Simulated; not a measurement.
# Hf(0001) / 6.0 Å vacuum / Zr(0001) under bias

Wanted: I(V), the biased transmission and the potential profile of Hf(0001) / 6.0 Å vacuum / Zr(0001).

Method: plane-wave DFT, PBEsol, PAW files; density and current solved under bias between two reservoirs (Landauer), atoms on ideal sites; PAW set soft_1.

## 1. The starting structure

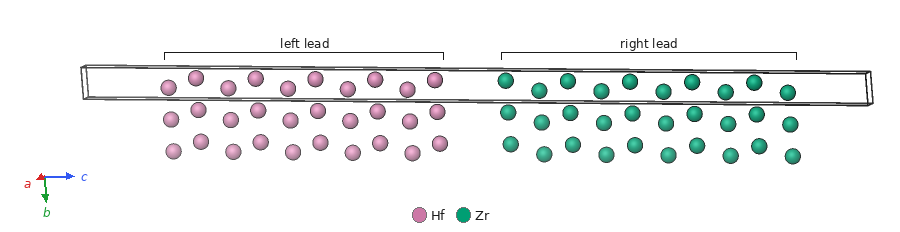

The starting structure, seen from the side, with the c axis across the page (hafnium pink, zirconium teal). 1×3×1 cells are drawn.

The cell holds 20 atoms: 10 Hf and 10 Zr. Its edges and angles: a = 3.197 Å, b = 3.197 Å, c = 66.436 Å, α = 90.0°, β = 90.0°, γ = 120.0°. It derives from Hf and Zr. Regions: left lead, 10 atoms (10 Hf); right lead, 10 atoms (10 Zr). Vacuum lies along c.

## 2. The bias sweep

The density is solved on a 7×7 mesh with one point along the slab's normal, since vacuum closes the cell; the transmission takes a finer 16×16 mesh, because tunnelling weighs small parts of the zone. The current is taken at 300 K, and the energy step of 0.036 eV resolves that Fermi function; the density is filled with the wider smearing of 0.1 eV, which the coarser mesh needs. The outer part of each lead acts as a reservoir. Both signs of the bias are run because the two electrodes differ.

Input file input.yaml:

```yaml
crystal:
  lattice:
    - [3.1967, 0.0, 0.0]
    - [-1.59835, 2.7684234083, 0.0]
    - [0.0, 0.0, 66.4359524169]
  atoms:
    - { symbol: Hf, position: [0.3333333333, 0.6666666667, 0.1053646368] }
    - { symbol: Hf, position: [0.6666666667, 0.3333333333, 0.1434298697] }
    - { symbol: Hf, position: [0.3333333333, 0.6666666667, 0.1814951026] }
    - { symbol: Hf, position: [0.6666666667, 0.3333333333, 0.2195603355] }
    - { symbol: Hf, position: [0.3333333333, 0.6666666667, 0.2576255683] }
    - { symbol: Hf, position: [0.6666666667, 0.3333333333, 0.2956908012] }
    - { symbol: Hf, position: [0.3333333333, 0.6666666667, 0.3337560341] }
    - { symbol: Hf, position: [0.6666666667, 0.3333333333, 0.371821267] }
    - { symbol: Hf, position: [0.3333333333, 0.6666666667, 0.4098864998] }
    - { symbol: Hf, position: [0.6666666667, 0.3333333333, 0.4479517327] }
    - { symbol: Zr, position: [0.6666666667, 0.3333333333, 0.5382642786] }
    - { symbol: Zr, position: [0.3333333333, 0.6666666667, 0.5778610658] }
    - { symbol: Zr, position: [0.6666666667, 0.3333333333, 0.6174578529] }
    - { symbol: Zr, position: [0.3333333333, 0.6666666667, 0.6570546401] }
    - { symbol: Zr, position: [0.6666666667, 0.3333333333, 0.6966514273] }
    - { symbol: Zr, position: [0.3333333333, 0.6666666667, 0.7362482145] }
    - { symbol: Zr, position: [0.6666666667, 0.3333333333, 0.7758450016] }
    - { symbol: Zr, position: [0.3333333333, 0.6666666667, 0.8154417888] }
    - { symbol: Zr, position: [0.6666666667, 0.3333333333, 0.855038576] }
    - { symbol: Zr, position: [0.3333333333, 0.6666666667, 0.8946353632] }
kpoints:
  mp_grid: { grid: [7, 7, 1] }
hamiltonian:
  xc: pbesol
  pseudopotentials: { kind: paw, paw: { folder: soft_1 }, xc_functional: pbe }
scf:
  occupations: { method: fermi_dirac, width: 0.1 }
  max_iter: 80
output:
  current_voltage:
    leads: [[4, 6], [14, 16]]
    bias: [0.5, -0.5, 1.0, -1.0]
    kmesh: [16, 16]
    de: 0.036
    electrode_ends: [9, 10]
  write_potential: true
  write_density: true
  volumetric_format: npy
  elf: true
```

Started as:

```
> dft run input.yaml --threads 4 --pin off --max-ram 15360MiB --backend cpu --events-out ev --progress --plain --runs-dir out
```

Numbers of over 12 decimals in the logs are rounded to 6 here.

Output:

```text
Engine: dft, aarch64-unknown-linux-gnu
Pseudopotentials: kind: paw
Pseudopotential: Hf, paw, valence charge 26, recommended cutoff 420 eV (normal), soft_1/Hf.paw
Pseudopotential: Zr, paw, valence charge 12, recommended cutoff 420 eV (normal), soft_1/Zr.paw
Functional definition: PBEsol
  exchange = pbesol_x
  correlation = pbesol_c
Crystal: 20 atoms, lattice volume = 587.946 Å³
Basis set: ecut = 420 eV, 11659 PW (Γ)
Bands: 228, of which v1, the nominal top of the filled ones, is band 190 counted from 1 (189 counted from 0)
Symmetry: 6 space group operations
Space group: P3m1 (ITA 156), of the structure as read, at distance tolerance 8.4e-5 Å
k-points: 8 of 49 (time reversal used)
Non-local potential: Hf, projectors of the file, l = 0: 3, l = 1: 2, l = 2: 2, l = 3: 3
Non-local potential: Zr, projectors of the file, l = 0: 3, l = 1: 2, l = 2: 2, l = 3: 1
PAW form: soft (Blöchl's): semilocal exchange-correlation on the pseudo side does not see the compensation charge
PAW frozen core: Hf, regenerated for the run's functional, and the local potential with it (the file was generated under x = pbe(κ = 0.804, μ = 0.219515), c = pbe(β = 0.066725))
PAW frozen core: Zr, regenerated for the run's functional, and the local potential with it (the file was generated under x = pbe(κ = 0.804, μ = 0.219515), c = pbe(β = 0.066725))
PAW one-centre angular grid: Hf, 590 points (default); XC on 64 Gauss nodes
PAW one-centre angular grid: Zr, 590 points (default); XC on 64 Gauss nodes
Initial wavefunctions: pseudopotential atomic-orbital guess
Functional: x = pbesol(κ = 0.804, μ = 0.123457), c = pbesol(β = 0.046)
SCF iter   1: F=—  HF=-197279.536681 eV  |F-HF|=—  |Δ(HF+E_count)|=         —  Δρ=4.03e-2  dr2=1.75e3  ethr=3.10e-3  ⟨swp⟩=6.6  Hψ=5985  notcnv=0  defer=4
preconditioner: auto → LDOS  [metal: Δε(μ)=0.005 eV  Ē_g=16.117 eV  σ=0.100 eV  W_gap=0.01  n_scr=190 (ndim 8)  ℏωp=28.2 eV  f_vac=0.192  D(μ)=22.96/eV (n_scr^D=230)  β→1.0]
SCF iter   2: F=—  HF=-197284.174174 eV  |F-HF|=—  |Δ(HF+E_count)|=    4.64e0  Δρ=4.84e-2  dr2=1.14e3  ethr=3.10e-3  ⟨swp⟩=9.9  Hψ=8728  notcnv=0  defer=10
SCF iter   3: F=—  HF=-197271.367951 eV  |F-HF|=—  |Δ(HF+E_count)|=    1.28e1  Δρ=1.58e-2  dr2=8.55e1  ethr=3.10e-3  ⟨swp⟩=6.0  Hψ=4791  notcnv=0  defer=3
SCF iter   4: F=—  HF=-197270.720274 eV  |F-HF|=—  |Δ(HF+E_count)|=   6.48e-1  Δρ=9.49e-3  dr2=1.42e1  ethr=3.10e-3  ⟨swp⟩=4.0  Hψ=2889  notcnv=0  defer=4
SCF iter   5: F=—  HF=-197270.504870 eV  |F-HF|=—  |Δ(HF+E_count)|=   2.15e-1  Δρ=3.47e-3  dr2=3.36e0  ethr=3.10e-3  ⟨swp⟩=2.1  Hψ=2049  notcnv=0  defer=4
SCF iter   6: F=—  HF=-197270.466031 eV  |F-HF|=—  |Δ(HF+E_count)|=   3.88e-2  Δρ=1.86e-3  dr2=1.14e-1  ethr=8.83e-4  ⟨swp⟩=2.5  Hψ=1968  notcnv=0  defer=4
SCF iter   7: F=—  HF=-197270.453535 eV  |F-HF|=—  |Δ(HF+E_count)|=   1.25e-2  Δρ=1.11e-3  dr2=1.80e-1  ethr=3.00e-5  ⟨swp⟩=2.4  Hψ=3795  notcnv=0  defer=4
SCF iter   8: F=—  HF=-197270.450955 eV  |F-HF|=—  |Δ(HF+E_count)|=   2.58e-3  Δρ=3.18e-4  dr2=5.99e-3  ethr=3.00e-5  ⟨swp⟩=2.4  Hψ=2921  notcnv=0  defer=4
SCF iter   9: F=—  HF=-197270.451227 eV  |F-HF|=—  |Δ(HF+E_count)|=   2.72e-4  Δρ=1.58e-4  dr2=1.71e-3  ethr=1.58e-6  ⟨swp⟩=2.2  Hψ=2829  notcnv=0  defer=4
SCF iter  10: F=—  HF=-197270.451399 eV  |F-HF|=—  |Δ(HF+E_count)|=   1.72e-4  Δρ=9.14e-5  dr2=9.87e-4  ethr=4.49e-7  ⟨swp⟩=2.4  Hψ=2872  notcnv=0  defer=4
SCF iter  11: F=—  HF=-197270.451420 eV  |F-HF|=—  |Δ(HF+E_count)|=   2.09e-5  Δρ=3.05e-5  dr2=4.23e-5  ethr=2.60e-7  ⟨swp⟩=2.1  Hψ=2499  notcnv=0  defer=4
SCF iter  12: F=—  HF=-197270.450991 eV  |F-HF|=—  |Δ(HF+E_count)|=   4.29e-4  Δρ=1.25e-5  dr2=2.08e-6  ethr=1.11e-8  ⟨swp⟩=3.9  Hψ=3999  notcnv=0  defer=4
SCF iter  13: F=—  HF=-197270.450992 eV  |F-HF|=—  |Δ(HF+E_count)|=   1.43e-6  Δρ=5.59e-6  dr2=7.64e-7  ethr=5.48e-10  ⟨swp⟩=7.2  Hψ=5604  notcnv=0  defer=4
SCF iter  14: F=—  HF=-197270.450992 eV  |F-HF|=—  |Δ(HF+E_count)|=   2.72e-7  Δρ=2.38e-6  dr2=1.64e-7  ethr=2.01e-10  ⟨swp⟩=3.9  Hψ=3840  notcnv=0  defer=4
SCF iter  15: F=-197270.450992 eV  HF=-197270.450992 eV  |F-HF|=5.13e-8  |Δ(HF+E_count)|=  5.82e-10  Δρ=7.87e-7  dr2=5.74e-8  ethr=2.63e-11  ⟨swp⟩=31.6  Hψ=12549  notcnv=0
SCF 1 converged in 15 iterations: F = -197270.450992 eV  dr2 = 5.74e-8
  greatest PAW one-centre occupation: 0.998 electrons in one spin orbital (limit 2), on the Hf atom at site 0 (counted from 0), in its partial waves of l = 0
bias +0 V, iteration  1: dr2 2.18e-1 eV, mean Fermi level 11.4162 eV
bias +0 V, iteration  2: dr2 4.68e-3 eV, mean Fermi level 11.4163 eV
bias +0 V, iteration  3: dr2 3.93e-3 eV, mean Fermi level 11.4174 eV
bias +0 V, iteration  4: dr2 2.16e-4 eV, mean Fermi level 11.4180 eV
bias +0 V, iteration  5: dr2 4.30e-5 eV, mean Fermi level 11.4181 eV
bias +0 V, iteration  6: dr2 1.80e-6 eV, mean Fermi level 11.4182 eV
bias +0 V, iteration  7: dr2 2.54e-7 eV, mean Fermi level 11.4183 eV
bias +0 V, iteration  8: dr2 5.16e-8 eV, mean Fermi level 11.4183 eV
bias +0.5 V, iteration  1: dr2 5.25e2 eV, mean Fermi level 11.4121 eV
bias +0.5 V, iteration  2: dr2 5.23e1 eV, mean Fermi level 11.4351 eV
bias +0.5 V, iteration  3: dr2 9.02e0 eV, mean Fermi level 11.4305 eV
bias +0.5 V, iteration  4: dr2 2.68e-1 eV, mean Fermi level 11.4278 eV
bias +0.5 V, iteration  5: dr2 6.15e-3 eV, mean Fermi level 11.4280 eV
bias +0.5 V, iteration  6: dr2 7.69e-4 eV, mean Fermi level 11.4281 eV
bias +0.5 V, iteration  7: dr2 1.58e-4 eV, mean Fermi level 11.4280 eV
bias +0.5 V, iteration  8: dr2 6.62e-5 eV, mean Fermi level 11.4280 eV
bias +0.5 V, iteration  9: dr2 5.25e-6 eV, mean Fermi level 11.4280 eV
bias +0.5 V, iteration 10: dr2 4.59e-7 eV, mean Fermi level 11.4280 eV
bias +0.5 V, iteration 11: dr2 4.30e-8 eV, mean Fermi level 11.4280 eV
bias -0.5 V, iteration  1: dr2 2.06e-1 eV, mean Fermi level 11.4090 eV
bias -0.5 V, iteration  2: dr2 1.06e-2 eV, mean Fermi level 11.4120 eV
bias -0.5 V, iteration  3: dr2 9.97e-4 eV, mean Fermi level 11.4143 eV
bias -0.5 V, iteration  4: dr2 5.74e-4 eV, mean Fermi level 11.4148 eV
bias -0.5 V, iteration  5: dr2 5.93e-5 eV, mean Fermi level 11.4152 eV
bias -0.5 V, iteration  6: dr2 1.41e-5 eV, mean Fermi level 11.4153 eV
bias -0.5 V, iteration  7: dr2 2.41e-6 eV, mean Fermi level 11.4154 eV
bias -0.5 V, iteration  8: dr2 4.94e-7 eV, mean Fermi level 11.4154 eV
bias -0.5 V, iteration  9: dr2 4.01e-8 eV, mean Fermi level 11.4154 eV
bias +1 V, iteration  1: dr2 2.73e-1 eV, mean Fermi level 11.4248 eV
bias +1 V, iteration  2: dr2 4.00e-2 eV, mean Fermi level 11.4325 eV
bias +1 V, iteration  3: dr2 3.09e-2 eV, mean Fermi level 11.4363 eV
bias +1 V, iteration  4: dr2 8.20e-3 eV, mean Fermi level 11.4386 eV
bias +1 V, iteration  5: dr2 5.13e-4 eV, mean Fermi level 11.4395 eV
bias +1 V, iteration  6: dr2 1.39e-4 eV, mean Fermi level 11.4395 eV
bias +1 V, iteration  7: dr2 1.80e-5 eV, mean Fermi level 11.4396 eV
bias +1 V, iteration  8: dr2 8.02e-6 eV, mean Fermi level 11.4396 eV
bias +1 V, iteration  9: dr2 8.17e-7 eV, mean Fermi level 11.4396 eV
bias +1 V, iteration 10: dr2 2.15e-7 eV, mean Fermi level 11.4396 eV
bias +1 V, iteration 11: dr2 1.13e-8 eV, mean Fermi level 11.4396 eV
bias -1 V, iteration  1: dr2 2.21e0 eV, mean Fermi level 11.4027 eV
bias -1 V, iteration  2: dr2 4.49e-2 eV, mean Fermi level 11.4102 eV
bias -1 V, iteration  3: dr2 3.15e-2 eV, mean Fermi level 11.4161 eV
bias -1 V, iteration  4: dr2 4.55e-2 eV, mean Fermi level 11.4171 eV
bias -1 V, iteration  5: dr2 1.08e-2 eV, mean Fermi level 11.4182 eV
bias -1 V, iteration  6: dr2 1.21e-3 eV, mean Fermi level 11.4188 eV
bias -1 V, iteration  7: dr2 9.93e-5 eV, mean Fermi level 11.4192 eV
bias -1 V, iteration  8: dr2 7.12e-6 eV, mean Fermi level 11.4193 eV
bias -1 V, iteration  9: dr2 7.21e-7 eV, mean Fermi level 11.4193 eV
bias -1 V, iteration 10: dr2 3.33e-7 eV, mean Fermi level 11.4192 eV
bias -1 V, iteration 11: dr2 2.55e-8 eV, mean Fermi level 11.4192 eV
transmission: 117 of 1170 steps passed
transmission: 234 of 1170 steps passed
[...]
transmission: 1170 of 1170 steps passed
WARN: The input density's exchange-correlation potential varies sharply where the density is thin. Do not read a vacuum level from v_tot or v_xc, or from such a field of the output density. On a cell that repeats whose density bears no net charge and no dipole along the vacuum's axis use v_es (v_loc + v_h of the components); under efield.dipole_correction with no amplitude use v_es + v_field, which holds any external [...]
SCF converged after 15 iterations
Free energy (F): -197270.450992 eV
Harris-Foulkes:  -197270.450992 eV  (|F-HF|=5.13e-8)
Internal energy: -197269.613170 eV  (E = F + TS)
E sigma→0 (E₀):  -197270.032081 eV
Entropy (-TS):   -0.837822 eV (-41.891 meV/atom)
Fermi energy:    11.422695 eV
--- Per-component energies (eV) ---
  E_band       = -3109.900329
  E_kinetic    = 7234.058531
  E_local      = -1296027.242395  (includes V_loc(G=0)·N_el)
  E_nonlocal   = 1413.992899
  E_hartree    = 645088.561060
  E_xc         = -4169.348762
  E_vxc        = -4352.081190  (∫ρ·V_xc dr)
  E_paw        = -104850.120730  (= ΣΔE_a)
  E_vpaw       = -1555.982853  (= ΣTr[D̂ρ^β])
  E_aug_tail   = 0.000672  (compensation charges beyond the density's cutoff)
  E_ewald      = 554026.317782
  E_core_change = 14.167771  (= ΣΔE_core)
  E_smearing   = -0.837822  (= −TS)
  E_closure    = -0.000000  (closes the sum)
  Σ components = -197270.450992   (vs F -197270.450992, Δ=0.00e0)
--- Band table (eV; the first three rows and the last of 8) ---
  k-point 0: bands = [... 186 lower, 12.1368, 12.2397, 12.2397, 12.2463, 12.2463, 12.2500, 12.3061, 12.3061, ... 34 higher]
  k-point 1: bands = [... 186 lower, 11.6119, 11.6456, 11.6719, 11.7077, 11.7667, 11.8382, 11.8699, 11.9275, ... 34 higher]
  k-point 2: bands = [... 186 lower, 11.0031, 11.0116, 11.2800, 11.3240, 11.3941, 11.4351, 11.6683, 11.7261, ... 34 higher]
  k-point 7: bands = [... 186 lower, 10.7955, 10.8019, 11.0960, 11.1561, 11.1984, 11.2645, 11.2816, 11.3396, ... 34 higher]
--- Current–voltage curve ---
  leads      : [4, 6] from 7.00 to 29.76 and [14, 16] from 35.76 to 59.44 Å, reservoirs outside 21.48 and 44.37
  electrodes : end at 29.76 and 35.76 Å
  density    : 320 bands, filled at a thermal energy of 1.000e-1 eV; current at 300 K
  bias (V)   current (A)   every other point   every other energy   edges, levels   drop (V)   electrons moved   misfit (meV)   iterations
        +0      0.0000e0            0.0000e0             0.0000e0        0.0000e0     +0.000            0.00e0           73.1   8
      +0.5     2.6155e-6           2.2128e-6            2.6096e-6       2.0273e-7     +0.438           2.44e-3           56.8   11
      -0.5    -1.0094e-6          -1.0869e-6           -1.0163e-6       5.5125e-9     -0.449          -4.17e-3           95.9   9
        +1     5.6057e-6           5.4487e-6            5.6004e-6       1.4622e-8     +0.901           9.75e-3           70.1   11
        -1    -3.7133e-6          -3.4244e-6           -3.7147e-6       6.2244e-9     -0.918          -1.28e-2          107.2   11
  At 0 V the conductance is 6.6348e-6 S, 7.4972e13 S/m².
```

Elapsed: 29 min, on 4 threads of Arm Neoverse V1, shared host; peak memory 4.5 GiB; 1.6 h of CPU time.

Reading the cycles: dr2 is the Hartree energy of the density residual (eV), the measure of convergence; HF is the Harris–Foulkes estimate of the energy, which meets the free energy F at convergence.

Numbers from this step:

| Item | Value |
| --- | --- |
| free energy | -197270.4510 eV |
| energy at zero smearing | -197270.0321 eV |
| Fermi energy | 11.42 eV |
| conductance at 0 V | 7.50e13 S/m² |
| conductance at 0 V per cell | 0.08563 G₀ |
| current at 0.5 V | 2.62e-6 A |
| voltage drop at 0.5 V | 0.4380 V |
| current at -0.5 V | -1.01e-6 A |
| voltage drop at -0.5 V | -0.4492 V |
| current at 1 V | 5.61e-6 A |
| voltage drop at 1 V | 0.9008 V |
| current at -1 V | -3.71e-6 A |
| voltage drop at -1 V | -0.9175 V |
| cell area | 8.850 Å² |
| I/V at the lowest positive bias, per cell | 0.06751 G₀ |

Cell area 8.850 Å². Current through one cell, I against bias:

```
bias (V)  current through one cell, I (μA)
  -1.000                             -3.71
  -0.500                             -1.01
   0.000                                 0
   0.500                              2.62
   1.000                              5.61
```

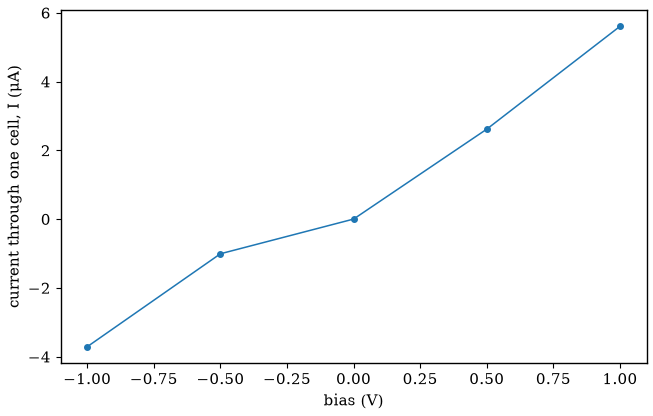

Current through one cell, I, plotted against bias.

Curves for up to five of the biases; the window between the two Fermi levels is ±V/2. Table of transmission per spin, zone mean by energy, zero at the mean Fermi level; read off at these points:

```
energy (eV)     0 V   0.5 V  -0.5 V      1 V     -1 V
      -0.70       -       -       -   6.5e-4   1.0e-4
      -0.60       -       -       -  0.00119   5.0e-4
      -0.50       -  0.0717  0.0408  0.00245  0.00773
      -0.47       -  0.0708  0.0486  0.00281  0.00523
      -0.40       -  0.0613  0.0396   0.0237  0.00307
      -0.30       -  0.0379  0.0293   0.0524  0.00315
      -0.20  0.0667  0.0410  0.0340    0.107  0.00824
      -0.14  0.0733  0.0470  0.0361    0.112   0.0205
      -0.10  0.0739  0.0458  0.0253    0.107   0.0262
       0.00  0.0822  0.0709  0.0139   0.0774   0.0747
       0.07   0.101  0.0724  0.0188   0.0891   0.0679
       0.10  0.0562  0.0832  0.0227   0.0919   0.0808
       0.14  0.0502   0.108  0.0269   0.0875   0.0802
       0.20  0.0520  0.0941  0.0306   0.0720   0.0779
       0.25  0.0625  0.0839  0.0291   0.0772   0.0638
       0.30       -  0.0693  0.0452   0.0811   0.0670
       0.40       -  0.0469  0.0717   0.0787   0.0879
       0.47       -  0.0516   0.132   0.0677   0.0728
       0.50       -  0.0522   0.121   0.0646   0.0746
       0.60       -       -       -   0.0561   0.0846
       0.70       -       -       -   0.0178   0.0975
```

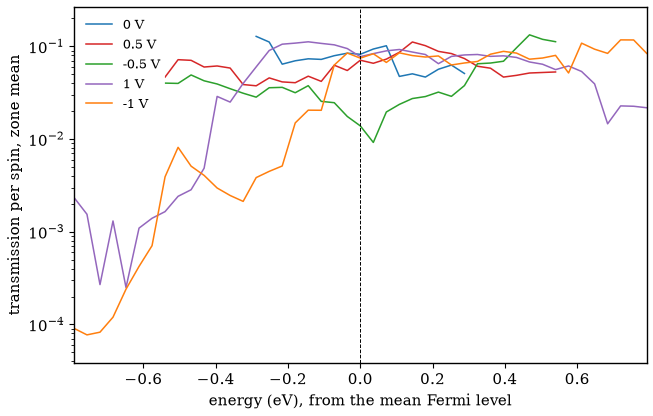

Transmission per spin, zone mean, plotted against energy.

The open channels of the leads at 0 V, zone mean by energy, zero at the Fermi level:

| energy (eV) | channels left | channels right |
| --- | --- | --- |
| -0.288 | 0.539 | 0.480 |
| -0.252 | 0.539 | 0.527 |
| -0.216 | 0.586 | 0.387 |
| -0.180 | 0.492 | 0.598 |
| -0.144 | 0.562 | 0.527 |
| -0.108 | 0.656 | 0.574 |
| -0.072 | 0.656 | 0.582 |
| -0.036 | 0.656 | 0.664 |
| 0.000 | 0.664 | 0.641 |
| 0.036 | 0.688 | 0.734 |
| 0.072 | 0.711 | 0.898 |
| 0.108 | 0.734 | 0.805 |
| 0.144 | 0.781 | 1.04 |
| 0.180 | 0.707 | 1.16 |
| 0.216 | 0.828 | 1.20 |
| 0.252 | 0.992 | 1.37 |
| 0.288 | 1.09 | 1.37 |

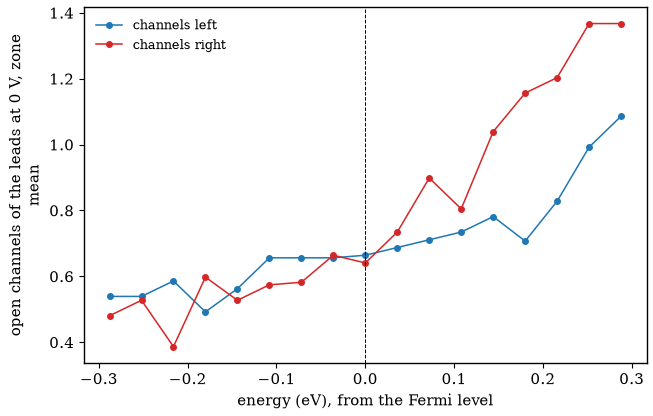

Open channels of the leads at 0 V, zone mean against energy.

The Hartree potential energy less that at 0 V, planar mean (0.5 V) oscillates, so the rows of the table below give means over windows of 10 Å about each position, cut where the curve ends. Its maxima inside the range that stand out by 2 % of the span (Å: eV): 5.6: 0.268, 24.7: 0.228, 30.3: 0.234, 36.7: -0.184, 41.1: -0.207. Its minima: 23.4: 0.208, 29.0: 0.177, 35.4: -0.222, 39.8: -0.220, 61.0: -0.248.

Table of Hartree potential energy less that at 0 V, planar mean by z; means over each step:

```
z (Å)  0.5 V (eV)  -0.5 V (eV)  1 V (eV)  -1 V (eV)
   10       0.260       -0.253     0.521     -0.499
   20       0.237       -0.232     0.481     -0.462
   30      0.0900       -0.132     0.174     -0.300
   40      -0.208        0.222    -0.424      0.449
   50      -0.231        0.241    -0.462      0.490
   60      -0.214        0.219    -0.425      0.446
```

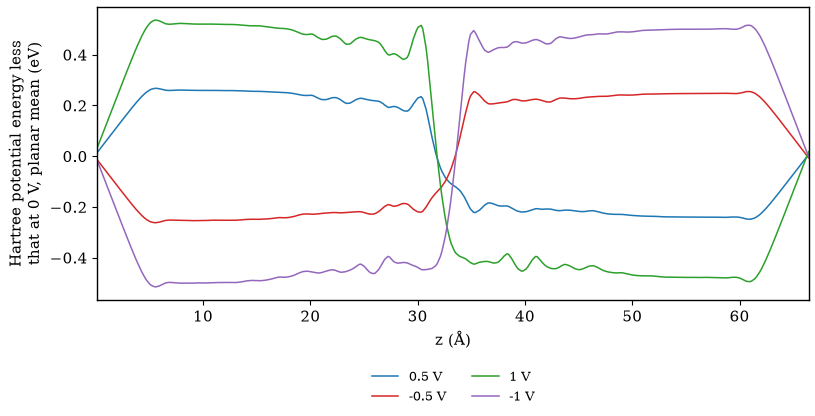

Hartree potential energy less that at 0 V, planar mean, plotted against z.

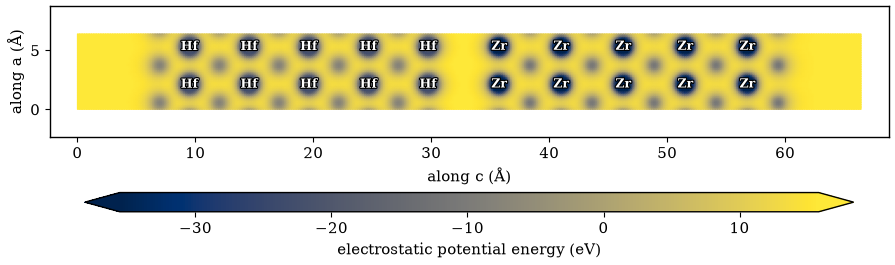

Electrostatic potential energy in the ca plane at fractional y = 0.333, with atoms of Hf and Zr within 0.2 Å of it. With pseudopotentials it is smooth inside the atoms' cores, unlike the true potential.

[end of part 1 of 2]

[Logs are printed without paths, hosts, clocks, repeated set-up lines and the standing remarks that a program may print on its own settings, such as how far it seeks lower states.]

[Hosts, paths, dates, database ids (printed as entryN), source tags and the programs' standing remarks are cut or masked in the printed files.]
